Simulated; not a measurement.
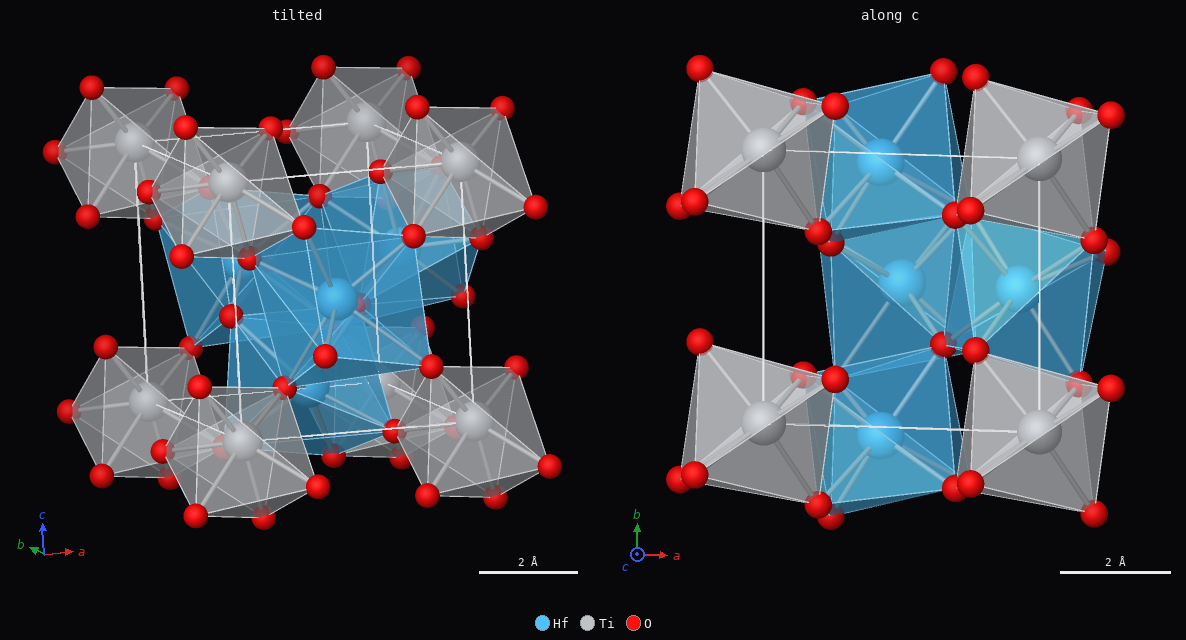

The figure gives a polyhedral picture of the atoms, viewed slightly off an axis and along the c axis. Thin lines show the unit cell, with boundary atoms drawn in all their periodic places. A few atoms beyond the faces are included.

Hf3TiO8, a = 5.062 Å, b = 5.064 Å, c = 5.317 Å, α = 81.83°, β = 89.02°, γ = 91.70°. The cell started as a structure type filled with these elements by a generator (whether the compound takes this form wasn't checked). Earlier steps of the study, as a rule a relaxation of our own, may have changed the cell and positions, so they can lie some per cent off the listed ones. A calculation with the program used it as input.

This one geometry was computed with an electronic-structure code (DFT, plane waves, PAW) at five levels of theory: PBE0, PBE with spin-orbit coupling, PBE, r2SCAN and HSE06. It was relaxed beforehand with r2SCAN.

Q: Which level gives the highest pressure at this volume, and what does that say about its equilibrium volume?

A: Highest: PBE with spin-orbit coupling (5.3 GPa) and PBE (5.5 GPa), which points to the largest equilibrium volume. Lowest, with the smallest volume: PBE0 (-0.6 GPa) and HSE06 (-0.6 GPa). Levels within 0.5 GPa of each other can't be told apart.

Q: How does the band gap change with the level of theory?

A: PBE with spin-orbit coupling: a gap of 3.16 eV, indirect; PBE: a gap of 3.16 eV, indirect; r2SCAN: a gap of 3.55 eV, indirect; HSE06: a gap of 4.82 eV, indirect; PBE0: a gap of 5.58 eV, indirect.

Q: Collect the results in a table.

A:
| level | cutoff (eV) | k-mesh of the run's cell | gap (eV) | pressure (GPa) |
| --- | --- | --- | --- | --- |
| PBE0 | 420 | 4×4×4 | 5.58 | -0.6 |
| PBE with spin-orbit coupling | 420 | 6×6×6 | 3.16 | 5.3 |
| PBE | 420 | 6×6×6 | 3.16 | 5.5 |
| r2SCAN | 500 | 6×6×6 | 3.55 | 0.0 |
| HSE06 | 420 | 4×4×4 | 4.82 | -0.6 |

Gaps are taken on the k-mesh, the band path or extra points of each run.

Timing: 5 timed runs behind this (inputs of 12 atoms) took 16 s to 1.9 min of wall time each (median 27 s), on one NVIDIA H100 GPU, with 2 threads of AMD EPYC 7R13 (Zen 3). For example: r2SCAN single point, 16 s; PBE band structure, 16 s; PBE0 single point, 1.7 min; HSE06 single point, 1.9 min. The times give a sense of scale, and aren't a controlled comparison. The hosts were shared, so the times are rough. The program was a development build.
